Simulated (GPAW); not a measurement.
BPH4F (charge −1): calculation of the molecule and its ions (part 1 of 3)

BPH4F, charge −1, SMILES F[BH2-]P, computed with PBE/dzp, scalar-relativistic datasets (GPAW 26.7.0).

The geometry comes from this level: GFN2-xTB.

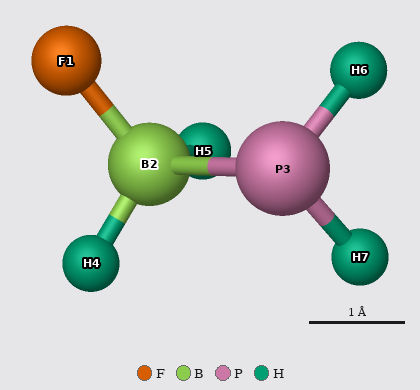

Fig. 1: The input geometry (ball-and-stick view, seen at a tilt; atoms are numbered from 1 in the order of the input).

**Results in brief**

```tsv
quantity	value
outcome	converged
ionisation energy	2.71 eV
hardware	1 thread of Arm Neoverse V1, 24 GiB of memory available, shared host
wall time	26 s
peak memory	0.95 GiB
```

**Notes**

On so coarse a grid the energy depends on the position of the molecule, which gives spurious forces.

**Input (run_ipea.py)**
```python
from ase.io import read
from gpaw import GPAW

# Set up the molecule
mol = read('run.xyz')
mol.center(vacuum=5.5)

energies = {}
for name, charge, unpaired in [('start', -1, 0), ('oxidised', 0, 1)]:
    mol.set_initial_magnetic_moments([unpaired / len(mol)] * len(mol))
    dft = GPAW(mode='lcao',
               basis='dzp',
               h=0.22,
               xc='PBE',
               charge=charge,
               occupations={'name': 'fermi-dirac', 'width': 0.0, 'fixmagmom': unpaired > 0},
               maxiter=100,
               symmetry='off',
               txt='-')
    mol.calc = dft
    energies[name] = mol.get_potential_energy()
    print(f'{name:10} {energies[name]:12.5f} eV')

ip = energies['oxidised'] - energies['start']
print(f'Vertical IP: {ip:.3f} eV')
```

**File run.xyz**
```
7

F     -1.738560    -0.717540     0.312240
B     -0.596340    -0.303470    -0.416790
P      0.980010    -0.156390     0.845530
H     -0.305490    -1.148250    -1.237630
H     -0.797480     0.785350    -0.907670
H      0.647050     1.042340     1.450960
H      1.810810     0.497950    -0.046640
```

Launched with:
```bash
python3 run_ipea.py
```

**What the program printed**
```
__  _  _
 | _ |_)|_||  |
 |__||  | ||/\| - 26.7.0

units:  Angstrom and eV
cores:  1
OpenMP: False

Versions:
  Python: 3.12.14
  ASE:    3.29.0
  Numpy:  2.5.5
  Scipy:  1.18.1
  Libxc:  7.0.0

        _gpaw.cpython-312-aarch64-linux-gnu.so

Input parameters:
  mode=LCAO(),
  basis={'default': 'dzp'},
  charge=-1,
  h=0.22,
  maxiter=100,
  occupations=Occupations(name='fermi-dirac', width=0.0, fixmagmom=False),
  symmetry=Symmetry(point_group=False, time_reversal=False),
  xc=XC(name='PBE')
         .-----------------------------------.
        /|                                   |
       / |                                   |
      /  |                                   |
     /   |                                   |
    /    |                                   |
   /     |                                   |
  /      |                                   |
 *       |                                   |
 |       |                                   |
 |       |               H                   |
 |       |                                   |
 |       |               P  H                |
 |       |        F  B                       |
 |       |                                   |
 |       |           H                       |
 |       |                                   |
 |       .-----------------------------------.
 |      /                                   /
 |     /                                   /
 |    /                                   /
 |   /                                   /
 |  /                                   /
 | /                                   /
 |/                                   /
 *-----------------------------------*

Atoms  # Å, Bohr magnetons
|   | symbol |        x |        y |        z |    initial magnetic moments |
|---|--------|----------|----------|----------|-----------------------------|
| 0 |      F | 5.500000 | 5.930710 | 7.049870 | ( 0.0000,  0.0000,  0.0000) |
| 1 |      B | 6.642220 | 6.344780 | 6.320840 | ( 0.0000,  0.0000,  0.0000) |
| 2 |      P | 8.218570 | 6.491860 | 7.583160 | ( 0.0000,  0.0000,  0.0000) |
| 3 |      H | 6.933070 | 5.500000 | 5.500000 | ( 0.0000,  0.0000,  0.0000) |
| 4 |      H | 6.441080 | 7.433600 | 5.829960 | ( 0.0000,  0.0000,  0.0000) |
| 5 |      H | 7.885610 | 7.690590 | 8.188590 | ( 0.0000,  0.0000,  0.0000) |
| 6 |      H | 9.049370 | 7.146200 | 6.690990 | ( 0.0000,  0.0000,  0.0000) |

Unit cell  # Å
| periodic |         x |         y |         z |   lengths |    angles |
|----------|-----------|-----------|-----------|-----------|-----------|
|       no | 14.549370 |  0.000000 |  0.000000 | 14.549370 | 90.000000 |
|       no |  0.000000 | 13.190590 |  0.000000 | 13.190590 | 90.000000 |
|       no |  0.000000 |  0.000000 | 13.688590 | 13.688590 | 90.000000 |

Number of symmetries: 1
Symmetry operations  # r_c * U_cc + t_c -> r_c
|   | kind |            matrix            |
|---|------|------------------------------|
| 0 |  E   |  1, 0, 0,  0, 1, 0,  0, 0, 1 |

BZ-sampling:
  Number of BZ points: 1
  Number of IBZ points: 1

  Monkhorst-Pack size: [1, 1, 1]
  Monkhorst-Pack shift: [0, 0, 0]

K-points  # in reciprocal-cell coordinates
|   |                                coordinates |     weight |
|---|--------------------------------------------|------------|
| 0 | (  0.00000000,   0.00000000,   0.00000000) | 1.00000000 |

basis functions: 59
Spin-components: 1 (collinear spins)
Bands:           16
Projectors:      27
Spin-degeneracy: 2
Datatype:        <class 'float'>

  Storage: CPU
  Wave functions: 7_552 bytes (7_552 per core)

Parallelization:
  kpt:    1
  domain: 1
  band:   1

Density:
  Valence electrons: 19.0
  Components: 1
  Grid points: [68 60 64]
  Charge: -1.0  # |e|

Potential:
  Grid points: [68 60 64]

species:
  F:
    name:    Fluorine
    Z:       9.0
    valence: 7
    core:    2
    charge:  0.0  # [|e|]
    file:    F.PBE.gz
    compensation charges:
      type: gauss
      rc: 0.20  # [Å]
      lmax: 2
    cutoffs:
      filter: 1.14  # [Å]
      core: 0.74  # [Å]
    projectors
    | kind |    occ | energy [eV] | rcut [Å] |
    |------|--------|-------------|----------|
    |   2s |  2.000 |     -29.898 |    0.635 |
    |   2p |  5.000 |     -11.110 |    0.635 |
    |    s |        |      -2.687 |    0.635 |
    |    p |        |      16.102 |    0.635 |
    |    d |        |       0.000 |    0.635 |

    LCAO basis set for F:
      Name: dzp
      File: F.dzp.basis.gz
      Number of radial functions: 5
      Number of spherical harmonics: 13
        l=0, rc=3.8594 Bohr: 2s-sz confined orbital
        l=1, rc=4.8750 Bohr: 2p-sz confined orbital
        l=0, rc=2.0156 Bohr: 2s-dz split-valence wave
        l=1, rc=2.6094 Bohr: 2p-dz split-valence wave
        l=2, rc=4.8750 Bohr: d-type Gaussian polarization
      Number of RI-basis functions 0

  B:
    name:    Boron
    Z:       5.0
    valence: 3
    core:    2
    charge:  0.0  # [|e|]
    file:    B.PBE.gz
    compensation charges:
      type: gauss
      rc: 0.20  # [Å]
      lmax: 2
    cutoffs:
      filter: 1.14  # [Å]
      core: 1.38  # [Å]
    projectors
    | kind |    occ | energy [eV] | rcut [Å] |
    |------|--------|-------------|----------|
    |   2s |  2.000 |      -9.443 |    0.635 |
    |   2p |  1.000 |      -3.606 |    0.635 |
    |    s |        |      17.768 |    0.635 |
    |    p |        |      23.605 |    0.635 |
    |    d |        |       0.000 |    0.635 |

    LCAO basis set for B:
      Name: dzp
      File: B.dzp.basis.gz
      Number of radial functions: 5
      Number of spherical harmonics: 13
        l=0, rc=6.6719 Bohr: 2s-sz confined orbital
        l=1, rc=8.2188 Bohr: 2p-sz confined orbital
        l=0, rc=3.7500 Bohr: 2s-dz split-valence wave
        l=1, rc=4.6094 Bohr: 2p-dz split-valence wave
        l=2, rc=8.2188 Bohr: d-type Gaussian polarization
      Number of RI-basis functions 0

  P:
    name:    Phosphorus
    Z:       15.0
    valence: 5
    core:    10
    charge:  0.0  # [|e|]
    file:    P.PBE.gz
    compensation charges:
      type: gauss
      rc: 0.30  # [Å]
      lmax: 2
    cutoffs:
      filter: 1.69  # [Å]
      core: 1.81  # [Å]
    projectors
    | kind |    occ | energy [eV] | rcut [Å] |
    |------|--------|-------------|----------|
    |   3s |  2.000 |     -13.968 |    0.953 |
    |   3p |  3.000 |      -5.506 |    0.953 |
    |    s |        |      13.244 |    0.953 |
    |    p |        |      21.705 |    0.953 |
    |    d |        |       0.000 |    0.953 |

    LCAO basis set for P:
      Name: dzp
      File: P.dzp.basis.gz
      Number of radial functions: 5
      Number of spherical harmonics: 13
        l=0, rc=6.0938 Bohr: 3s-sz confined orbital
        l=1, rc=7.7031 Bohr: 3p-sz confined orbital
        l=0, rc=3.4375 Bohr: 3s-dz split-valence wave
        l=1, rc=4.4688 Bohr: 3p-dz split-valence wave
        l=2, rc=7.7031 Bohr: d-type Gaussian polarization
      Number of RI-basis functions 0

  H:
    name:    Hydrogen
    Z:       1.0
    valence: 1
    core:    0
    charge:  0.0  # [|e|]
    file:    H.PBE.gz
    compensation charges:
      type: gauss
      rc: 0.15  # [Å]
      lmax: 2
    cutoffs:
      filter: 0.85  # [Å]
      core: 0.53  # [Å]
    projectors
    | kind |    occ | energy [eV] | rcut [Å] |
    |------|--------|-------------|----------|
    |   1s |  1.000 |      -6.494 |    0.476 |
    |    s |        |      20.717 |    0.476 |
    |    p |        |       0.000 |    0.476 |

    LCAO basis set for H:
      Name: dzp
      File: H.dzp.basis.gz
      Number of radial functions: 3
      Number of spherical harmonics: 5
        l=0, rc=6.4219 Bohr: 1s-sz confined orbital
        l=0, rc=3.6094 Bohr: 1s-dz split-valence wave
        l=1, rc=6.4219 Bohr: p-type Gaussian polarization
      Number of RI-basis functions 0

Reference energy: -12736.444660  # eV

eigensolver:
  <gpaw.new.lcao.eigensolver.LCAOEigensolver object at 0xfe7ecb33ad20>
density mixing:
  MSR1-Mixer
  Pratt-step length: 0.05
  Maximum mixing coefficient: 0.75
  Old densities: 10
  SVD Regularization: 0.005
  Good broyden scale: 1.0
  Trust region scale: 1.0
  Backstep threshold: 4.0
  History deletion threshold: 6.0
  Fourier metric: weight=20.0, sigma=0.015

occupation numbers:
  # Zero width

FastPoissonSolver using
    Stencil: 6*3+1=19 point O(h^6) finite-difference Laplacian
    FFT axes: []
    FST axes: [np.int64(1), np.int64(2), np.int64(0)]

xc functional:
  name: PBE with 2 nearest neighbor stencil
interpolation: tri-quintic # 5. degree polynomial

         .-----------------------------------.
        /|                                   |
       / |                                   |
      /  |                                   |
     /   |                                   |
    /    |                                   |
   /     |                                   |
  /      |                                   |
 *       |                                   |
 |       |                                   |
 |       |               H                   |
 |       |                                   |
 |       |               P  H                |
 |       |        F  B                       |
 |       |                                   |
 |       |           H                       |
 |       |                                   |
 |       .-----------------------------------.
 |      /                                   /
 |     /                                   /
 |    /                                   /
 |   /                                   /
 |  /                                   /
 | /                                   /
 |/                                   /
 *-----------------------------------*

Atoms  # Å, Bohr magnetons
|   | symbol |        x |        y |        z |    initial magnetic moments |
|---|--------|----------|----------|----------|-----------------------------|
| 0 |      F | 5.500000 | 5.930710 | 7.049870 | ( 0.0000,  0.0000,  0.0000) |
| 1 |      B | 6.642220 | 6.344780 | 6.320840 | ( 0.0000,  0.0000,  0.0000) |
| 2 |      P | 8.218570 | 6.491860 | 7.583160 | ( 0.0000,  0.0000,  0.0000) |
| 3 |      H | 6.933070 | 5.500000 | 5.500000 | ( 0.0000,  0.0000,  0.0000) |
| 4 |      H | 6.441080 | 7.433600 | 5.829960 | ( 0.0000,  0.0000,  0.0000) |
| 5 |      H | 7.885610 | 7.690590 | 8.188590 | ( 0.0000,  0.0000,  0.0000) |
| 6 |      H | 9.049370 | 7.146200 | 6.690990 | ( 0.0000,  0.0000,  0.0000) |

Unit cell  # Å
| periodic |         x |         y |         z |   lengths |    angles |
|----------|-----------|-----------|-----------|-----------|-----------|
|       no | 14.549370 |  0.000000 |  0.000000 | 14.549370 | 90.000000 |
|       no |  0.000000 | 13.190590 |  0.000000 | 13.190590 | 90.000000 |
|       no |  0.000000 |  0.000000 | 13.688590 | 13.688590 | 90.000000 |

Number of symmetries: 1
Symmetry operations  # r_c * U_cc + t_c -> r_c
|   | kind |            matrix            |
|---|------|------------------------------|
| 0 |  E   |  1, 0, 0,  0, 1, 0,  0, 0, 1 |

BZ-sampling:
  Number of BZ points: 1
  Number of IBZ points: 1

  Monkhorst-Pack size: [1, 1, 1]
  Monkhorst-Pack shift: [0, 0, 0]

K-points  # in reciprocal-cell coordinates
|   |                                coordinates |     weight |
|---|--------------------------------------------|------------|
| 0 | (  0.00000000,   0.00000000,   0.00000000) | 1.00000000 |

basis functions: 59
Spin-components: 1 (collinear spins)
Bands:           16
Projectors:      27
Spin-degeneracy: 2
Datatype:        <class 'float'>

  Storage: CPU
  Wave functions: 7_552 bytes (7_552 per core)

Parallelization:
  kpt:    1
  domain: 1
  band:   1

Density:
  Valence electrons: 19.0
  Components: 1
  Grid points: [68 60 64]
  Charge: -1.0  # |e|

Potential:
  Grid points: [68 60 64]

species:
  F:
    name:    Fluorine
    Z:       9.0
    valence: 7
    core:    2
    charge:  0.0  # [|e|]
    file:    F.PBE.gz
    compensation charges:
      type: gauss
      rc: 0.20  # [Å]
      lmax: 2
    cutoffs:
      filter: 1.14  # [Å]
      core: 0.74  # [Å]
    projectors
    | kind |    occ | energy [eV] | rcut [Å] |
    |------|--------|-------------|----------|
    |   2s |  2.000 |     -29.898 |    0.635 |
    |   2p |  5.000 |     -11.110 |    0.635 |
    |    s |        |      -2.687 |    0.635 |
    |    p |        |      16.102 |    0.635 |
    |    d |        |       0.000 |    0.635 |

    LCAO basis set for F:
      Name: dzp
      File: F.dzp.basis.gz
      Number of radial functions: 5
      Number of spherical harmonics: 13
        l=0, rc=3.8594 Bohr: 2s-sz confined orbital
        l=1, rc=4.8750 Bohr: 2p-sz confined orbital
        l=0, rc=2.0156 Bohr: 2s-dz split-valence wave
        l=1, rc=2.6094 Bohr: 2p-dz split-valence wave
        l=2, rc=4.8750 Bohr: d-type Gaussian polarization
      Number of RI-basis functions 0

  B:
    name:    Boron
    Z:       5.0
    valence: 3
    core:    2
    charge:  0.0  # [|e|]
    file:    B.PBE.gz
    compensation charges:
      type: gauss
      rc: 0.20  # [Å]
      lmax: 2
    cutoffs:
      filter: 1.14  # [Å]
      core: 1.38  # [Å]
    projectors
    | kind |    occ | energy [eV] | rcut [Å] |
    |------|--------|-------------|----------|
    |   2s |  2.000 |      -9.443 |    0.635 |
    |   2p |  1.000 |      -3.606 |    0.635 |
    |    s |        |      17.768 |    0.635 |
    |    p |        |      23.605 |    0.635 |
    |    d |        |       0.000 |    0.635 |

    LCAO basis set for B:
      Name: dzp
      File: B.dzp.basis.gz
      Number of radial functions: 5
      Number of spherical harmonics: 13
        l=0, rc=6.6719 Bohr: 2s-sz confined orbital
        l=1, rc=8.2188 Bohr: 2p-sz confined orbital
        l=0, rc=3.7500 Bohr: 2s-dz split-valence wave
        l=1, rc=4.6094 Bohr: 2p-dz split-valence wave
        l=2, rc=8.2188 Bohr: d-type Gaussian polarization
      Number of RI-basis functions 0

  P:
    name:    Phosphorus
    Z:       15.0
    valence: 5
    core:    10
    charge:  0.0  # [|e|]
    file:    P.PBE.gz
    compensation charges:
      type: gauss
      rc: 0.30  # [Å]
      lmax: 2
    cutoffs:
      filter: 1.69  # [Å]
      core: 1.81  # [Å]
    projectors
    | kind |    occ | energy [eV] | rcut [Å] |
    |------|--------|-------------|----------|
    |   3s |  2.000 |     -13.968 |    0.953 |
    |   3p |  3.000 |      -5.506 |    0.953 |
    |    s |        |      13.244 |    0.953 |
    |    p |        |      21.705 |    0.953 |
    |    d |        |       0.000 |    0.953 |

    LCAO basis set for P:
      Name: dzp
      File: P.dzp.basis.gz
      Number of radial functions: 5
      Number of spherical harmonics: 13
        l=0, rc=6.0938 Bohr: 3s-sz confined orbital
        l=1, rc=7.7031 Bohr: 3p-sz confined orbital
        l=0, rc=3.4375 Bohr: 3s-dz split-valence wave
        l=1, rc=4.4688 Bohr: 3p-dz split-valence wave
        l=2, rc=7.7031 Bohr: d-type Gaussian polarization
      Number of RI-basis functions 0

  H:
    name:    Hydrogen
    Z:       1.0
    valence: 1
    core:    0
    charge:  0.0  # [|e|]
    file:    H.PBE.gz
    compensation charges:
      type: gauss
      rc: 0.15  # [Å]
      lmax: 2
    cutoffs:
      filter: 0.85  # [Å]
      core: 0.53  # [Å]
    projectors
    | kind |    occ | energy [eV] | rcut [Å] |
    |------|--------|-------------|----------|
    |   1s |  1.000 |      -6.494 |    0.476 |
    |    s |        |      20.717 |    0.476 |
    |    p |        |       0.000 |    0.476 |

    LCAO basis set for H:
      Name: dzp
      File: H.dzp.basis.gz
      Number of radial functions: 3
      Number of spherical harmonics: 5
        l=0, rc=6.4219 Bohr: 1s-sz confined orbital
        l=0, rc=3.6094 Bohr: 1s-dz split-valence wave
        l=1, rc=6.4219 Bohr: p-type Gaussian polarization
      Number of RI-basis functions 0

Reference energy: -12736.444660  # eV

eigensolver:
  <gpaw.new.lcao.eigensolver.LCAOEigensolver object at 0xfe7ec91bc1a0>
density mixing:
  MSR1-Mixer
  Pratt-step length: 0.05
  Maximum mixing coefficient: 0.75
  Old densities: 10
  SVD Regularization: 0.005
  Good broyden scale: 1.0
  Trust region scale: 1.0
  Backstep threshold: 4.0
  History deletion threshold: 6.0
  Fourier metric: weight=20.0, sigma=0.015

occupation numbers:
  # Zero width

FastPoissonSolver using
    Stencil: 6*3+1=19 point O(h^6) finite-difference Laplacian
    FFT axes: []
    FST axes: [np.int64(1), np.int64(2), np.int64(0)]

xc functional:
  name: PBE with 2 nearest neighbor stencil
interpolation: tri-quintic # 5. degree polynomial

Initialization done in: 5.105 s

convergence criteria:
- Maximum [total energy] change in last 3 cyles: 0.0005 eV / valence electron
- Maximum integral of absolute [dens]ity change: 0.0001 electrons / valence electron
- Maximum integral of absolute [eigenst]ate change: 4e-08 eV^2 / valence electron
maximum number of iterations: 100
```
